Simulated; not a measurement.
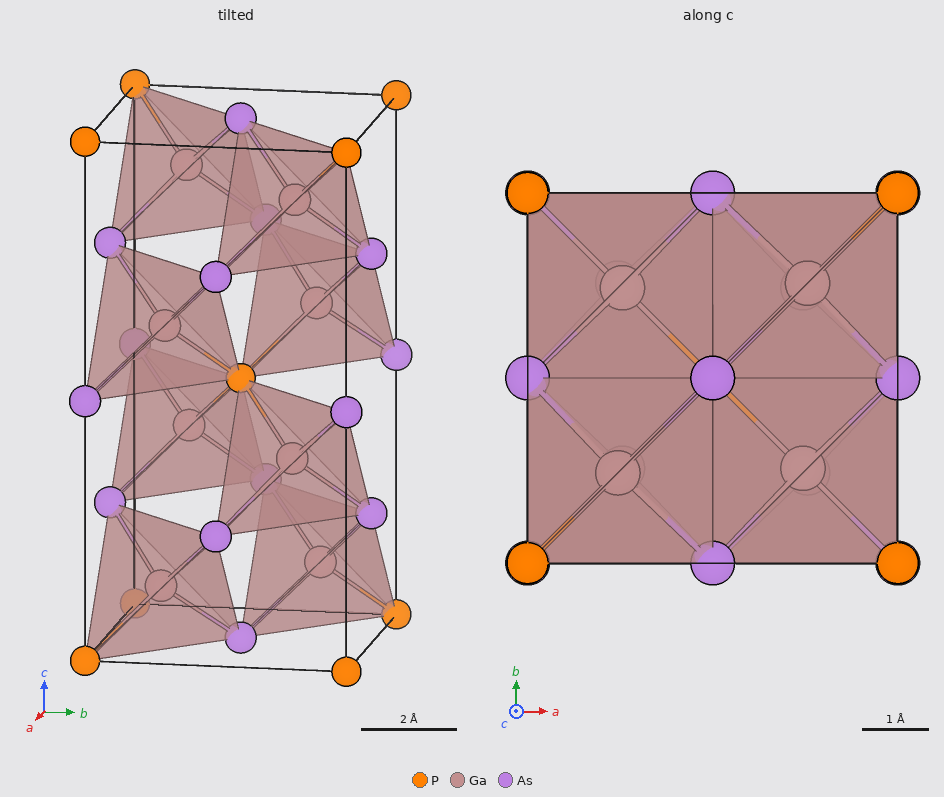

Crystal structure, polyhedral style, seen slightly off an axis and along the c axis. Thin lines show the conventional unit cell, with boundary atoms drawn in all their periodic places.

Ga$_{4}$As$_{3}$P, space group I-42m (No. 121), a = 5.612 Å, b = 5.612 Å, c = 11.221 Å, α = 90.00°, β = 90.00°, γ = 90.00°. The model was built from a structure type filled with these elements by a generator (whether the compound takes this form wasn't checked). Earlier steps of the study may have refined or changed the cell and positions. The program was used for an electronic-structure calculation on it.

This one geometry was computed with an electronic-structure code (DFT, plane waves, PAW) at five levels of theory: r2SCAN, PBE with spin-orbit coupling, PBE, PBE0 and HSE06. It was relaxed beforehand with r2SCAN.

Question: Which level gives the highest pressure at this volume, and what does that say about its equilibrium volume?

Answer: Highest: PBE with spin-orbit coupling (2.7 GPa) and PBE (2.7 GPa), which points to the largest equilibrium volume. Lowest, with the smallest volume: r2SCAN (0.0 GPa) and PBE0 (0.4 GPa). Levels within 0.5 GPa of each other can't be told apart.

Question: How does the band gap change with the level of theory?

Answer: PBE with spin-orbit coupling: a gap of 0.70 eV, direct; PBE: a gap of 0.79 eV, direct; r2SCAN: a gap of 1.29 eV, direct; HSE06: a gap of 1.69 eV, direct; PBE0: a gap of 2.28 eV, direct.

Question: Collect the results in a table.

Answer:
| level | cutoff (eV) | k-mesh of the run's cell | gap (eV) | pressure (GPa) |
| --- | --- | --- | --- | --- |
| r2SCAN | 500 | 6×6×6 | 1.29 | 0.0 |
| PBE with spin-orbit coupling | 420 | 6×6×6 | 0.70 | 2.7 |
| PBE | 420 | 6×6×6 | 0.79 | 2.7 |
| PBE0 | 420 | 4×4×4 | 2.28 | 0.4 |
| HSE06 | 420 | 4×4×4 | 1.69 | 0.6 |

Gaps are taken on the k-mesh, the band path or extra points of each run.

Run times: 5 timed runs behind this (inputs of 8 atoms) took 16 to 99 s of wall time each (median 29 s), on 2 threads of AMD EPYC 7R13 (Zen 3), plus one NVIDIA H100 GPU for 3 of the runs. For example: r2SCAN single point, 28 s on 2 threads; PBE band structure, 29 s on 2 threads; PBE0 single point, 87 s on one NVIDIA H100 GPU, with 2 threads; HSE06 single point, 99 s on one NVIDIA H100 GPU, with 2 threads. The times give a sense of scale, and aren't a controlled comparison. The hosts were shared, so the times are rough. The program was a development build.
